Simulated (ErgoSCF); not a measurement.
# One shape, several levels: [B2H4]− (SMILES B[BH2-])

Aim: a comparison of 6 runs (UHF/STO-3G, UHF/6-31G**, UHF/def2-SVP, UB3LYP/6-31G*, UPBE0/def2-SVP, UPBE/def2-SVPD) of [B2H4]−. 

The calculation is run with ErgoSCF 3.8.

## 1. Starting point

[B2H4]− has 6 atoms, charge -1, and is taken as a doublet. As SMILES, `B[BH2-]`. The coordinates come from a GFN2-xTB relaxation. This is one conformer, not always the lowest.

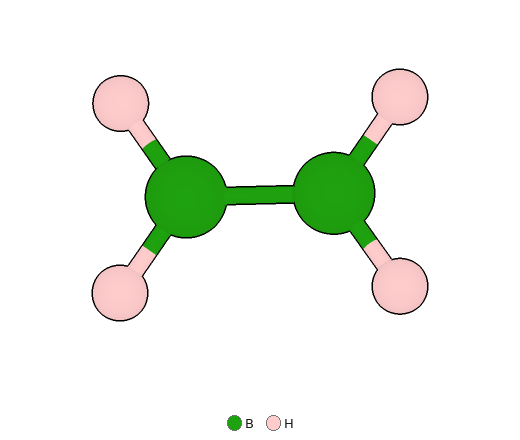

The structure, seen from a chosen angle (boron green, hydrogen pink).

## 2. A single-point energy at UHF/STO-3G (run 1)

Contents of geom.xyz:

```xyz
6

B     -0.171550    -0.771400    -0.025300
B      0.169320     0.773700     0.027330
H     -0.580440    -1.438850     0.921010
H     -0.069910    -1.485390    -1.020680
H      0.575700     1.435470    -0.925390
H      0.076890     1.486470     1.023030
```

Contents of ergo.in:

```
set_nthreads(1)
molecule "geom.xyz"
charge = -1
basis = "STO-3G"
tmpdir = "."
scf.output_mulliken_pop = 1
scf.max_number_of_iterations = 120
spin_polarization = 1
scf.use_diagonalization = 1
run "HF"
```

The basis set STO-3G is read from a file made from the Basis Set Exchange's data (not shown).

Launch:

```sh
ergo ergo.in
```

Output:

```text
[...]
INSC SCF_general constructor, number of basis functions: 14
[...]
INSC Energy   1 =        -36.69559641263
[...]
INDE E_LUMO =          0.52412253284
[...]
INSC Energy  11 =        -50.86138227008  ( diff     -0.000000000008498 )
[...]
RESC CONVERGED after  11 iterations.
RESC FINAL ENERGY:        -50.86138227008
RESC FINAL <S2> =          0.75417658225
[...]
INSC SCF: dipole_moment_x [atomic units] =      -0.00039050
INSC SCF: dipole_moment_y [atomic units] =       0.00036881
INSC SCF: dipole_moment_z [atomic units] =       0.00058084
[...]
```

Run time: 0.89 s. Hardware: 1 thread of Arm Neoverse V1, shared host; peak memory 0.26 GiB.

## 3. A single-point energy at UHF/6-31G(d,p) (spherical functions) (run 2)

Contents of job.ego:

```
set_nthreads(1)
molecule_inline Angstrom
B  -0.171550 -0.771400 -0.025300
B  0.169320 0.773700 0.027330
H  -0.580440 -1.438850 0.921010
H  -0.069910 -1.485390 -1.020680
H  0.575700 1.435470 -0.925390
H  0.076890 1.486470 1.023030
EOF
scf.output_mulliken_pop = 1
spin_polarization = 1
scf.max_number_of_iterations = 120
basis = "6-31G**"
tmpdir = "."
scf.use_diagonalization = 1
charge = -1
run "HF"
```

The basis set 6-31G** is read from a file made from the Basis Set Exchange's data (not shown).

Launch:

```sh
ergo < job.ego
```

Output:

```text
[...]
INSC SCF_general constructor, number of basis functions: 48
[...]
INSC Energy   1 =         -8.06589078201
[...]
INDE E_LUMO =          0.31408989851
[...]
INSC Energy  14 =        -51.62167331221  ( diff     -0.000000000003737 )
[...]
RESC CONVERGED after  14 iterations.
RESC FINAL ENERGY:        -51.62167331221
RESC FINAL <S2> =          0.75573376732
[...]
INSC SCF: dipole_moment_x [atomic units] =      -0.00023107
INSC SCF: dipole_moment_y [atomic units] =      -0.00002493
INSC SCF: dipole_moment_z [atomic units] =       0.00122481
[...]
```

Wall time 6.3 s (1 thread of Arm Neoverse V1, shared host); peak memory 0.26 GiB.

## 4. A single-point energy at UHF/def2-SVP (run 3)

Contents of input.xyz:

```xyz
6

B     -0.171550    -0.771400    -0.025300
B      0.169320     0.773700     0.027330
H     -0.580440    -1.438850     0.921010
H     -0.069910    -1.485390    -1.020680
H      0.575700     1.435470    -0.925390
H      0.076890     1.486470     1.023030
```

Contents of input.ego:

```
set_nthreads("env")
charge = -1
scf.max_number_of_iterations = 120
tmpdir = "."
spin_polarization = 1
scf.output_mulliken_pop = 1
basis = "def2-SVP"
scf.use_diagonalization = 1
molecule "input.xyz"
run "HF"
```

The basis set def2-SVP is read from a file made from the Basis Set Exchange's data (not shown).

Launch:

```sh
ergo < input.ego
```

Output:

```text
[...]
INSC SCF_general constructor, number of basis functions: 48
[...]
INSC Energy   1 =        -11.65837836517
[...]
INDE E_LUMO =          0.28125644897
[...]
INSC Energy  14 =        -51.59164716886  ( diff     -0.000000000002970 )
[...]
RESC CONVERGED after  14 iterations.
RESC FINAL ENERGY:        -51.59164716886
RESC FINAL <S2> =          0.75602158288
[...]
INSC SCF: dipole_moment_x [atomic units] =       0.00035398
INSC SCF: dipole_moment_y [atomic units] =      -0.00036621
INSC SCF: dipole_moment_z [atomic units] =       0.00125821
[...]
```

Wall time 6.3 s (1 thread of Arm Neoverse V1, shared host); peak memory 0.26 GiB.

Runs 4 to 5 aren't shown in full; the table further down has their settings and results.

## 5. The energy at UPBE/def2-SVPD (run 6)

Contents of ergo.in:

```
set_nthreads(1)
molecule_inline Angstrom
B     -0.171550    -0.771400    -0.025300
B      0.169320     0.773700     0.027330
H     -0.580440    -1.438850     0.921010
H     -0.069910    -1.485390    -1.020680
H      0.575700     1.435470    -0.925390
H      0.076890     1.486470     1.023030
EOF
spin_polarization = 1
XC.angint = 41
tmpdir = "."
scf.max_number_of_iterations = 120
charge = -1
XC.radint = 1e-11
scf.use_diagonalization = 1
basis = "def2-SVPD"
XC.sparse_mode = 0
scf.output_mulliken_pop = 1
run "PBE"
```

The basis set def2-SVPD is read from a file made from the Basis Set Exchange's data (not shown).

Launch:

```sh
ergo < ergo.in
```

Output:

```text
[...]
INDF Weighted mixed functional:
[...]
INSC Energy   1 =        -13.37285435253
[...]
INDE E_LUMO =          0.09212208306
[...]
INSC Energy  14 =        -51.91942937561  ( diff     -0.000000000008441 )
[...]
RESC CONVERGED after  14 iterations.
RESC FINAL ENERGY:        -51.91942937561
RESC FINAL <S2> =          0.75271627150
[...]
INSC SCF: dipole_moment_x [atomic units] =       0.00074887
INSC SCF: dipole_moment_y [atomic units] =      -0.00053384
INSC SCF: dipole_moment_z [atomic units] =       0.00099893
[...]
```

It took 13 s on 1 thread of Arm Neoverse V1, shared host; peak memory 0.26 GiB.

## 6. All runs side by side

```tsv
run	level	integration grid	radint	angular grid order	energy (Eh)	⟨S²⟩	wall time
1	UHF/STO-3G	–	–	–	-50.861382	0.754	0.89 s
2	UHF/6-31G** (spherical functions)	–	–	–	-51.621673	0.756	6.3 s
3	UHF/def2-SVP	–	–	–	-51.591647	0.756	6.3 s
4	UB3LYP/6-31G* (spherical functions)	Turbo	1e-11	41	-52.054874	0.752	5.7 s
5	UPBE0/def2-SVP	Turbo	1e-11	41	-51.933237	0.753	9.6 s
6	UPBE/def2-SVPD	Turbo	1e-11	41	-51.919429	0.753	13 s
```

## 7. Outcome

| quantity | value |
| --- | --- |
| run 6: total energy | -51.91943 Eh |
| run 6: ⟨S²⟩ | 0.753 |

What this shows: Totals of different functionals can't be ranked against each other. In run 1 the basis is minimal, so dipoles, gaps and forces are rough. All runs together took 41 s, the longest 13 s.
